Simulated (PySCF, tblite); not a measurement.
# BGe₂H₇OSi, a small gas-phase stand-in for a defect centre: NMR shifts, core binding energies and electronic excitations

Wanted: the NMR shifts, core binding energies and electronic excitations for `[SiH3][BH][Ge][O][GeH3]`. It is drawn as: twofold Ge.

Computed with tblite 0.8.0 and PySCF 2.14.0; each step states its level. No surroundings beyond the atoms listed, unless a continuum is named. Atoms count from 0, parts from 1.

### Step 1. The system as given

12 atoms, charge 0, multiplicity 1; geometry: distance geometry start.

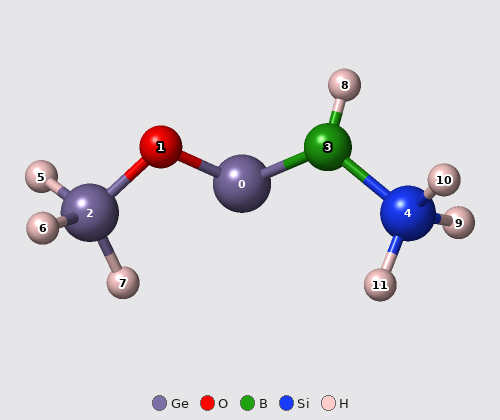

The starting geometry (germanium purple, oxygen red, boron green, silicon blue, hydrogen pink), atoms numbered.

### Step 2. Relaxing the cluster with GFN2-xTB

Job settings and geometry (Å):

```
{"job": {"kind": "relax", "xc": "GFN2-xTB", "basis": "xTB"}, "charge": 0, "multiplicity": 1}
Ge     0.466724    -0.554117    -0.555125
O      1.681587    -0.725695     0.772059
Ge     3.050156     0.343572     0.279255
B     -1.338630    -0.873759     0.293420
Si    -2.855235     0.293957    -0.121881
H      4.174157    -0.617127    -0.214269
H      3.553797     1.184820     1.513126
H      2.637509     1.225377    -0.907826
H     -1.612898    -1.998416     0.538797
H     -3.450895    -0.079598    -1.413534
H     -3.803159     0.136485     0.999637
H     -2.443693     1.687879    -0.174752
```

With the program's defaults for keys left out, this is: GFN2-xTB geometry optimisation, gas phase.

Started as:

```sh
OMP_NUM_THREADS=1 python cluster_run.py task.json out
```

The driver reads the jobs from task.json and runs them one after another.

Log:

```text
step      E/eV     max force
  0    -392.43041    1.127
  1    -392.50115    0.955
  2    -392.62010    0.563
  3    -392.64525    0.525
  4    -392.71978    0.581
  5    -392.73723    0.555
  6    -392.81344    0.419
  7    -392.82534    0.383
  8    -392.85066    0.352
  9    -392.86502    0.461
 10    -392.88602    0.506
 11    -392.90694    0.465
 12    -392.93035    0.498
 13    -392.94575    0.414
 14    -392.95771    0.310
 15    -392.96960    0.294
 16    -392.98017    0.242
 17    -392.99091    0.282
 18    -393.00297    0.381
 19    -393.01865    0.536
 20    -393.03453    0.432
 21    -393.04065    0.295
 22    -393.05012    0.219
 23    -393.05511    0.154
 24    -393.05953    0.150
 25    -393.06316    0.173
 26    -393.06815    0.224
 27    -393.07339    0.220
 28    -393.07776    0.149
 29    -393.08080    0.121
 30    -393.08298    0.105
 31    -393.08502    0.135
 32    -393.08771    0.188
 33    -393.09128    0.214
 34    -393.09583    0.181
 35    -393.10094    0.209
 36    -393.10591    0.198
 37    -393.11057    0.186
 38    -393.11565    0.253
 39    -393.12252    0.273
 40    -393.13034    0.242
 41    -393.13514    0.296
 42    -393.14077    0.252
 43    -393.14334    0.172
 44    -393.14599    0.135
 45    -393.15150    0.124
 46    -393.15810    0.142
 47    -393.16328    0.117
 48    -393.16506    0.132
 49    -393.16656    0.172
 50    -393.16798    0.105
 51    -393.17226    0.140
 52    -393.17521    0.177
 53    -393.17915    0.221
 54    -393.18162    0.185
 55    -393.18373    0.141
 56    -393.18623    0.140
 57    -393.19062    0.204
 58    -393.19275    0.195
 59    -393.19448    0.532
 60    -393.19905    0.156
 61    -393.20132    0.147
 62    -393.20462    0.147
 63    -393.20950    0.137
 64    -393.21368    0.136
 65    -393.21564    0.162
 66    -393.21836    0.166
 67    -393.22087    0.143
 68    -393.22368    0.227
 69    -393.22586    0.179
 70    -393.22806    0.118
 71    -393.22918    0.062
 72    -393.23018    0.059
 73    -393.23083    0.069
 74    -393.23141    0.068
 75    -393.23227    0.068
 76    -393.23363    0.093
 77    -393.23525    0.098
 78    -393.23649    0.090
 79    -393.23729    0.096
 80    -393.23804    0.081
 81    -393.23916    0.100
 82    -393.24076    0.101
 83    -393.24257    0.099
 84    -393.24442    0.102
 85    -393.24656    0.104
 86    -393.24929    0.127
 87    -393.25245    0.128
 88    -393.25527    0.118
 89    -393.25755    0.107
 90    -393.25953    0.087
 91    -393.26131    0.104
 92    -393.26268    0.098
 93    -393.26414    0.104
 94    -393.26577    0.131
 95    -393.26725    0.212
 96    -393.26835    0.129
 97    -393.26945    0.085
 98    -393.27071    0.065
 99    -393.27131    0.074
100    -393.27220    0.097
101    -393.27316    0.112
102    -393.27462    0.132
103    -393.27654    0.159
104    -393.27861    0.142
105    -393.28105    0.225
106    -393.28367    0.108
107    -393.28571    0.110
108    -393.28680    0.103
109    -393.28923    0.110
110    -393.29110    0.114
111    -393.29315    0.100
112    -393.29553    0.127
113    -393.29837    0.124
114    -393.30073    0.087
115    -393.30279    0.084
116    -393.30421    0.081
117    -393.30529    0.069
118    -393.30618    0.058
119    -393.30817    0.125
120    -393.30883    0.413
121    -393.30889    0.250
122    -393.30849    0.305
123    -393.30880    0.252
124    -393.30869    0.253
125    -393.30974    0.278
126    -393.31171    0.392
127    -393.31575    0.824
128    -393.32250    0.871
129    -393.33305    1.000
130    -393.37137    1.075
131    -393.34869    1.187
132    -393.44481    0.918
133    -393.43822    0.986
134    -393.50882    0.956
135    -393.52195    0.490
136    -393.55381    0.382
137    -393.56839    0.414
138    -393.57850    0.345
139    -393.58627    0.236
140    -393.59198    0.218
141    -393.59489    0.110
142    -393.59645    0.124
143    -393.59742    0.085
144    -393.59821    0.091
145    -393.59885    0.066
146    -393.59912    0.041
147    -393.59929    0.031
148    -393.59943    0.031
149    -393.59956    0.028
150    -393.59969    0.036
151    -393.59982    0.030
152    -393.59994    0.028
153    -393.60000    0.015
154    -393.60003    0.013
155    -393.60006    0.011
156    -393.60008    0.015
157    -393.60012    0.017
158    -393.60017    0.018
159    -393.60024    0.017
160    -393.60031    0.020
161    -393.60038    0.025
162    -393.60047    0.028
163    -393.60058    0.031
164    -393.60070    0.033
165    -393.60081    0.030
166    -393.60092    0.030
167    -393.60104    0.029
168    -393.60122    0.040
169    -393.60152    0.060
170    -393.60206    0.091
171    -393.60287    0.109
172    -393.60389    0.110
173    -393.60497    0.125
174    -393.60617    0.118
175    -393.60730    0.135
176    -393.60737    0.139
177    -393.60711    0.230
178    -393.60944    0.076
179    -393.60977    0.069
180    -393.61065    0.077
181    -393.61114    0.099
182    -393.61225    0.095
183    -393.61301    0.068
184    -393.61350    0.065
185    -393.61420    0.090
186    -393.61557    0.132
187    -393.61812    0.164
188    -393.62007    0.139
189    -393.62154    0.102
190    -393.62203    0.093
191    -393.62254    0.053
192    -393.62279    0.039
193    -393.62314    0.043
194    -393.62336    0.048
195    -393.62379    0.053
196    -393.62421    0.047
197    -393.62449    0.045
198    -393.62468    0.042
199    -393.62486    0.050
200    -393.62512    0.057
201    -393.62512    0.057
202    -393.62903    0.053
203    -393.63057    0.128
204    -393.63167    0.088
205    -393.63273    0.062
206    -393.63351    0.090
207    -393.63426    0.028
208    -393.63492    0.030
209    -393.63541    0.059
210    -393.63558    0.062
211    -393.63571    0.043
212    -393.63569    0.052
213    -393.63549    0.070
214    -393.63579    0.061
215    -393.63602    0.016
216    -393.63605    0.009
217    -393.63606    0.005
```

Relaxation path:

| step | energy from step 0 (eV) | largest force (eV/Å) |
| --- | --- | --- |
| 0 | 0.0000 | 1.1273 |
| 9 | -0.4346 | 0.4604 |
| 18 | -0.5726 | 0.3809 |
| 27 | -0.6430 | 0.2196 |
| 36 | -0.6755 | 0.1980 |
| 45 | -0.7211 | 0.1237 |
| 54 | -0.7512 | 0.1848 |
| 63 | -0.7791 | 0.1372 |
| 72 | -0.7998 | 0.0595 |
| 81 | -0.8088 | 0.1006 |
| 90 | -0.8291 | 0.0863 |
| 99 | -0.8409 | 0.0739 |
| 108 | -0.8564 | 0.1024 |
| 117 | -0.8749 | 0.0697 |
| 126 | -0.8813 | 0.3924 |
| 135 | -1.0915 | 0.4901 |
| 144 | -1.1678 | 0.0905 |
| 153 | -1.1696 | 0.0158 |
| 162 | -1.1701 | 0.0282 |
| 171 | -1.1725 | 0.1095 |
| 180 | -1.1802 | 0.0768 |
| 189 | -1.1911 | 0.1020 |
| 198 | -1.1943 | 0.0425 |
| 207 | -1.2038 | 0.0280 |
| 216 | -1.2056 | 0.0083 |
| 217 | -1.2056 | 0.0055 |

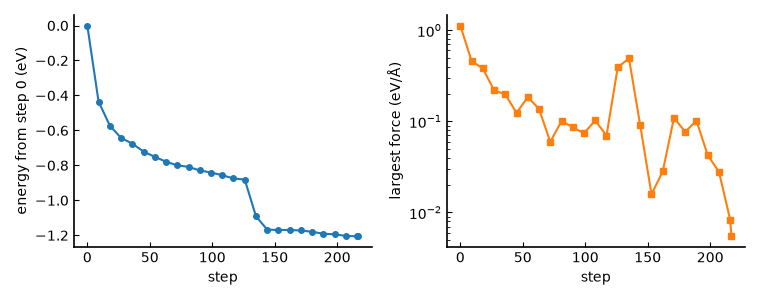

Energy and force, step by step.

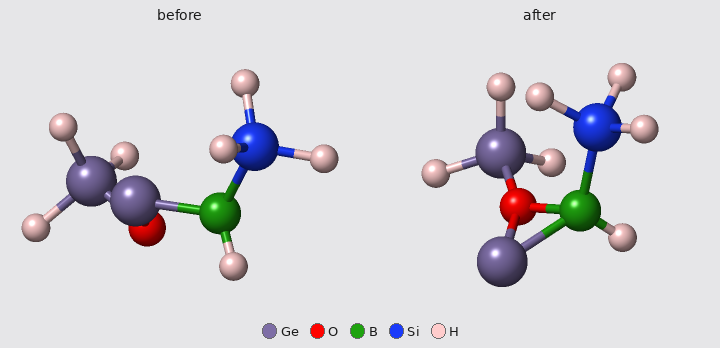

The geometry before (left) and after (right).

Distances of close pairs at the start and the end, largest changes first:

| bond | before (Å) | after (Å) | change (Å) |
| --- | --- | --- | --- |
| O1–B3 | 3.061 | 1.645 | -1.417 |
| Ge0–O1 | 1.807 | 1.931 | +0.124 |
| Ge2–H6 | 1.576 | 1.501 | -0.075 |
| O1–Ge2 | 1.805 | 1.747 | -0.058 |
| Ge2–H5 | 1.559 | 1.503 | -0.056 |
| Ge2–H7 | 1.535 | 1.498 | -0.037 |
| Si4–H11 | 1.454 | 1.484 | +0.030 |
| Si4–H9 | 1.471 | 1.488 | +0.018 |

Bonds that formed: O1–B3.

### Step 3. Relaxing the molecule at PBE0-D3(BJ)/def2-SVP

Job settings and geometry (Å):

```
{"job": {"xc": "PBE0", "basis": "def2-SVP", "d3": "d3bj", "grid": 2, "kind": "geom", "shake": 0.01}, "charge": 0, "multiplicity": 1}
Ge     0.082703    -2.399320    -1.051188
O      0.865644    -0.912246    -0.095751
Ge     1.940288     0.426113     0.184194
B     -0.678267    -1.105451     0.302505
Si    -1.787813     0.434724    -0.259219
H      3.231871     0.019208    -0.487589
H      2.121611     0.528133     1.683452
H      1.370400     1.662646    -0.418699
H     -0.782749    -1.471704     1.449747
H     -1.550219     0.850268    -1.649120
H     -3.251897     0.243588    -0.150776
H     -1.523083     1.696457     0.509446
```

Log:

```text
step   0  E = -4546.30637812  max force = 0.027553
step   1  E = -4546.31116354  max force = 0.017933
step   2  E = -4546.31237409  max force = 0.006805
step   3  E = -4546.31267353  max force = 0.001017
step   4  E = -4546.31272140  max force = 0.001180
step   5  E = -4546.31276136  max force = 0.000948
step   6  E = -4546.31278165  max force = 0.000833
step   7  E = -4546.31281017  max force = 0.000737
step   8  E = -4546.31283225  max force = 0.000897
step   9  E = -4546.31285596  max force = 0.001020
step  10  E = -4546.31293488  max force = 0.001309
step  11  E = -4546.31297408  max force = 0.000796
step  12  E = -4546.31304402  max force = 0.001469
step  13  E = -4546.31338712  max force = 0.005328
step  14  E = -4546.31400957  max force = 0.004219
step  15  E = -4546.30699035  max force = 0.042528
step  16  E = -4546.31561470  max force = 0.017242
step  17  E = -4546.31396597  max force = 0.027369
step  18  E = -4546.31662433  max force = 0.019354
step  19  E = -4546.31635882  max force = 0.010618
step  20  E = -4546.31884624  max force = 0.004741
step  21  E = -4546.31933740  max force = 0.004555
step  22  E = -4546.31979098  max force = 0.006129
step  23  E = -4546.31997762  max force = 0.001252
step  24  E = -4546.32003974  max force = 0.001034
step  25  E = -4546.32007932  max force = 0.000674
step  26  E = -4546.32008789  max force = 0.000503
step  27  E = -4546.32009301  max force = 0.000423
optimisation converged
```

Wall time 4.7 min (1 thread of Intel Xeon 6975P-C, shared host); peak memory 0.79 GiB.

The steps of the relaxation: (the energy doesn't fall at every step)

| step | energy from step 0 (eV) | largest force component (eV/Å) |
| --- | --- | --- |
| 0 | 0.0000 | 1.4168 |
| 1 | -0.1302 | 0.9222 |
| 2 | -0.1632 | 0.3499 |
| 3 | -0.1713 | 0.0523 |
| 4 | -0.1726 | 0.0607 |
| 5 | -0.1737 | 0.0487 |
| 6 | -0.1742 | 0.0428 |
| 7 | -0.1750 | 0.0379 |
| 8 | -0.1756 | 0.0461 |
| 9 | -0.1763 | 0.0525 |
| 10 | -0.1784 | 0.0673 |
| 11 | -0.1795 | 0.0409 |
| 12 | -0.1814 | 0.0755 |
| 13 | -0.1907 | 0.2740 |
| 14 | -0.2077 | 0.2169 |
| 15 | -0.0167 | 2.1869 |
| 16 | -0.2513 | 0.8866 |
| 17 | -0.2065 | 1.4074 |
| 18 | -0.2788 | 0.9952 |
| 19 | -0.2716 | 0.5460 |
| 20 | -0.3393 | 0.2438 |
| 21 | -0.3526 | 0.2342 |
| 22 | -0.3650 | 0.3152 |
| 23 | -0.3701 | 0.0644 |
| 24 | -0.3718 | 0.0532 |
| 25 | -0.3728 | 0.0347 |
| 26 | -0.3731 | 0.0259 |
| 27 | -0.3732 | 0.0218 |

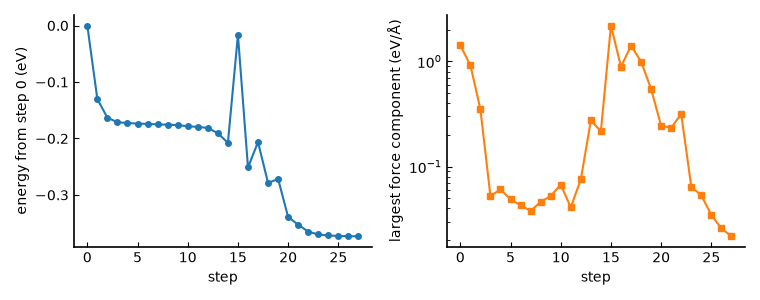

Energy and largest force along the relaxation.

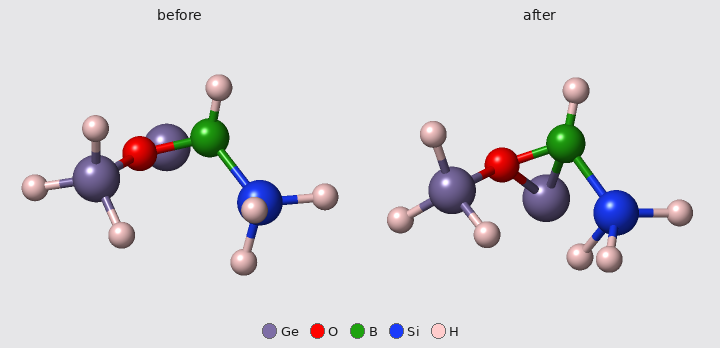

The geometry before (left) and after (right).

Close pairs (by a distance rule), those that changed most:

| bond | before (Å) | after (Å) | change (Å) |
| --- | --- | --- | --- |
| Ge0–H9 | 3.686 | 1.837 | -1.849 |
| Ge0–Si4 | 3.487 | 2.675 | -0.812 |
| Si4–H9 | 1.470 | 1.690 | +0.220 |
| Ge0–B3 | 2.021 | 2.140 | +0.119 |
| Ge0–O1 | 1.933 | 2.047 | +0.114 |
| O1–B3 | 1.606 | 1.504 | -0.102 |
| O1–Ge2 | 1.739 | 1.810 | +0.071 |
| Ge2–H7 | 1.489 | 1.536 | +0.047 |

The final coordinates are the input of the step that follows.

| at the end point | value |
| --- | --- |
| point group (found at 0.08 Å tolerance) | C1 |
| rotational constants (GHz, main isotopes) | 2.487, 0.863, 0.704 |
| dipole moment (D) | 2.30 |

### Step 4. NMR shieldings: PBE0/pcSseg-1

Job settings and geometry (Å):

```
{"job": {"kind": "nmr", "xc": "PBE0", "basis": "pcSseg-1"}, "charge": 0, "multiplicity": 1}
Ge    -0.462297    -1.605004    -1.411635
O      0.724738    -0.840606     0.070982
Ge     1.943060     0.476479     0.311429
B     -0.658595    -1.012678     0.635259
Si    -1.810112     0.354037    -0.185943
H      2.981227     0.237169    -0.791319
H      2.505937     0.283867     1.725547
H      1.207823     1.815490     0.153856
H     -0.826171    -1.726157     1.592308
H     -1.170504     0.060963    -1.722552
H     -3.268842     0.061606    -0.328096
H     -1.596534     1.833369    -0.354449
```

With the program's defaults for keys left out, this is: GIAO PBE0/pcSseg-1 NMR shielding, non-relativistic, gas phase.

Log:

```text
coarse grid: 48912 points
cycle   1  E = -4546.3493187541  dE = -9.904e-01  |g| = 1.367e+00  |ddm| = 3.438e+00
cycle   2  E = -4545.8297126117  dE =  5.196e-01  |g| = 2.022e+00  |ddm| = 2.344e+00
cycle   3  E = -4546.4779252459  dE = -6.482e-01  |g| = 5.459e-01  |ddm| = 1.983e+00
cycle   4  E = -4546.5351614494  dE = -5.724e-02  |g| = 9.504e-02  |ddm| = 4.770e-01
cycle   5  E = -4546.5360694731  dE = -9.080e-04  |g| = 2.456e-02  |ddm| = 1.097e-01
cycle   6  E = -4546.5362362014  dE = -1.667e-04  |g| = 1.011e-02  |ddm| = 4.976e-02
cycle   7  E = -4546.5362655925  dE = -2.939e-05  |g| = 1.975e-03  |ddm| = 1.396e-02
cycle   8  E = -4546.5362661252  dE = -5.327e-07  |g| = 3.837e-04  |ddm| = 1.919e-03
final grid: 98024 points
cycle   9  E = -4546.5362930914  dE = -1.151e-08  |g| = 5.358e-04  |ddm| = 1.992e-03
cycle  10  E = -4546.5362929571  dE =  1.343e-07  |g| = 9.105e-04  |ddm| = 1.913e-03
cycle  11  E = -4546.5362931857  dE = -2.286e-07  |g| = 1.262e-04  |ddm| = 1.067e-03
cycle  12  E = -4546.5362931899  dE = -4.193e-09  |g| = 3.034e-05  |ddm| = 1.963e-04
cycle  13  E = -4546.5362931901  dE = -1.564e-10  |g| = 5.677e-06  |ddm| = 2.971e-05
converged SCF energy = -4546.5362931901

GIAO shielding tensors (ppm)
atom      isotropic    diamagn.    paramagn.     s11        s22        s33       span
  0 Ge    1531.600    2757.899   -1226.300    973.315   1618.307   2003.177   1029.862
  1 O      333.895     407.980     -74.085    140.475    394.660    466.550    326.075
  2 Ge    1380.433    2756.074   -1375.641   1225.562   1306.950   1608.788    383.227
  3 B      114.797     192.254     -77.456     84.687    126.452    133.252     48.565
  4 Si     409.846     879.638    -469.792    333.572    422.355    473.612    140.040
  5 H       26.305      27.773      -1.468     19.392     22.716     36.809     17.416
  6 H       26.014      27.503      -1.490     18.895     21.914     37.232     18.337
  7 H       26.464      28.644      -2.180     18.882     24.898     35.612     16.731
  8 H       27.396      28.709      -1.313     23.636     26.109     32.443      8.807
  9 H       28.623      29.353      -0.730     23.394     28.133     34.341     10.946
 10 H       26.911      28.578      -1.667     22.427     24.327     33.980     11.553
 11 H       26.911      29.046      -2.135     21.977     25.817     32.939     10.962
```

Run time: 25 s. Hardware: 1 thread of Intel Xeon 6975P-C, shared host; peak memory 1 GiB.

The references, computed at this level on geometries of the same kind, shield at (ppm): ¹H TMS 31.27, ²⁹Si TMS 352.0, ¹⁷O H2O 334.6, ¹¹B BF3·OEt2 100.7, ⁷³Ge GeMe4 1330. Their shielding less the atom's gives the shift. The references are single molecules in the gas phase, so shifts against H2O, NH3, PH3, H3PO4 or CFCl3 are not on the usual liquid scales and can be off by tens of ppm.

| atoms | environment | σ (ppm) | δ (ppm) |
| --- | --- | --- | --- |
| H6 | hydrogen on a germanium bonded to O | 26.01 | 5.25 |
| H5 | hydrogen on a germanium bonded to O | 26.31 | 4.96 |
| H7 | hydrogen on a germanium bonded to O | 26.46 | 4.80 |
| H11 |  | 26.91 | 4.36 |
| H10 |  | 26.91 | 4.36 |
| H8 | hydrogen on a boron bonded to Ge, O, Si | 27.40 | 3.87 |
| H9 |  | 28.62 | 2.64 |
| Ge2 | germanium bonded to O, 3 H | 1380 | -50 |
| Ge0 |  | 1532 | -201 |
| O1 | oxygen bonded to B, 2 Ge | 333.9 | 0.7 |
| B3 | boron bonded to Ge, O, Si, H | 114.8 | -14.1 |
| Si4 |  | 409.8 | -57.9 |

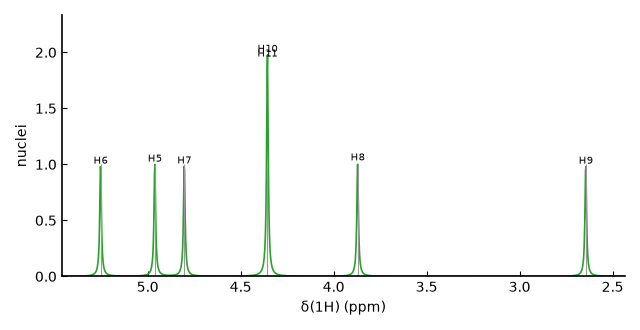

¹H lines at the computed shifts, without couplings. Lines are broadened to a width of 0.01 ppm (Lorentzian).

Charges from the same density, by scheme (e):

| atoms | Mulliken | IAO | Hirshfeld | ESP fit |
| --- | --- | --- | --- | --- |
| Ge0 | 0.10 | 0.30 | 0.17 | 0.05 |
| O1 | -0.86 | -0.59 | -0.23 | -0.13 |
| Ge2 | 0.54 | 0.72 | 0.42 | 0.32 |
| B3 | 0.01 | -0.36 | -0.10 | -0.16 |
| Si4 | 0.25 | 0.45 | 0.19 | 0.15 |

IAO charges:

| atom | value (e) |
| --- | --- |
| Ge0 | 0.30 |
| O1 | -0.59 |
| Ge2 | 0.72 |
| B3 | -0.36 |
| Si4 | 0.45 |
| H5 | -0.08 |
| H6 | -0.08 |
| H7 | -0.09 |
| H8 | 0.02 |
| H9 | -0.09 |
| H10 | -0.09 |
| H11 | -0.11 |

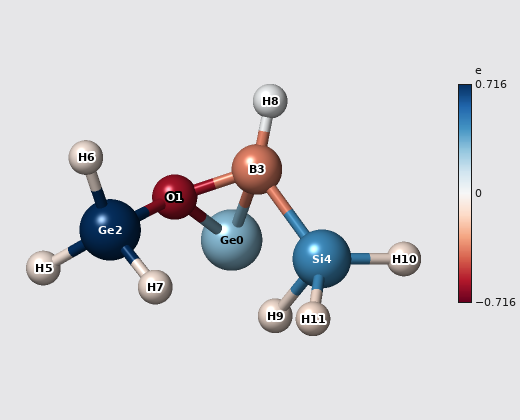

IAO charges, as colours on the atoms.

Mayer bond orders: Ge0–O1 0.40, O1–Ge2 0.64, Ge0–B3 0.74, B3–Si4 0.96, O1–B3 0.64.

Ring of atoms Ge0, O1, B3: NICS(0) -23.9, NICS(1) -7.7, NICS(1)zz -13.4 ppm (means of both faces; NICS(1) differs between them: -4.9 and -10.4).

In rings of three or four atoms NICS is ruled by the nearby σ bonds, so it says little on aromaticity.

(Continued in part 2 of 2.)
